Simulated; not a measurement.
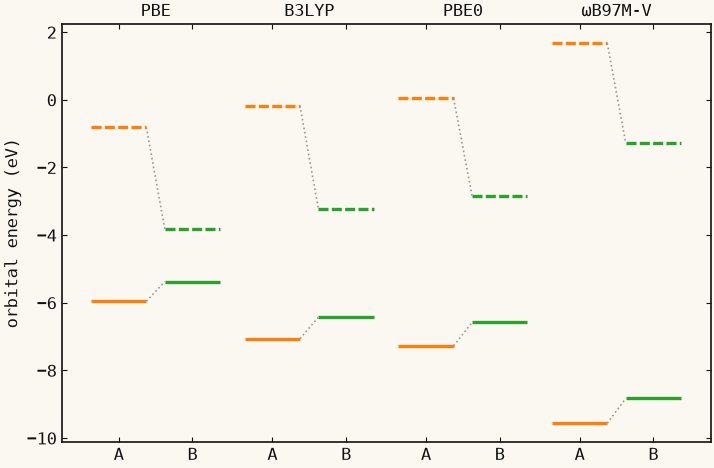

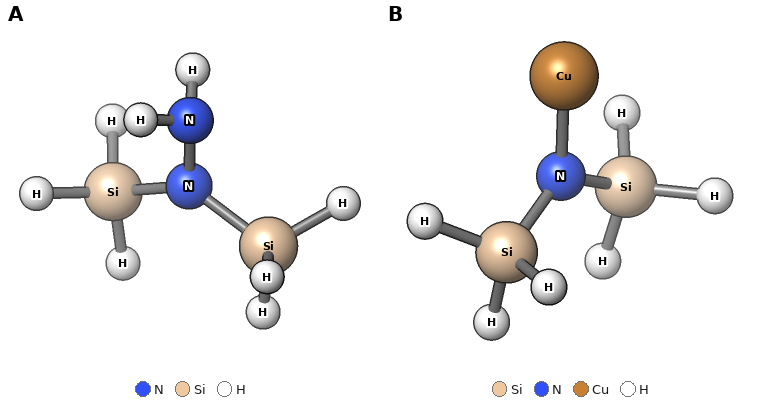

One change: A, Si₂N₂H₈ (SMILES NN([SiH3])[SiH3]), becomes B, CuSi₂NH₆ (SMILES [SiH3][N]([SiH3])[Cu]). NH₂ on N is replaced by Cu. HOMO (solid) and LUMO (dashed) computed in def2-TZVPP at PBE0-D4/def2-TZVP geometries, both minima by their frequencies, gas phase. Empty levels above zero depend strongly on the basis.

Q: What does the change do to HOMO and LUMO?

A: PBE: the HOMO rises by 0.58 eV, the LUMO falls by 3.01 eV, and the separation goes from 5.14 to 1.55 eV. B3LYP: the HOMO rises by 0.64 eV, the LUMO falls by 3.06 eV, and the separation goes from 6.88 to 3.19 eV. PBE0: the HOMO rises by 0.69 eV, the LUMO falls by 2.88 eV, and the separation goes from 7.31 to 3.74 eV. ωB97M-V: the HOMO rises by 0.74 eV, the LUMO falls by 2.94 eV, and the separation goes from 11.24 to 7.55 eV.

Q: Do the functionals agree on the effect?

A: They agree on the direction for both levels; the HOMO shift lies between 0.58 and 0.74 eV and the LUMO shift between −3.06 and −2.88 eV, while the separations themselves differ by up to 6.1 eV between functionals.
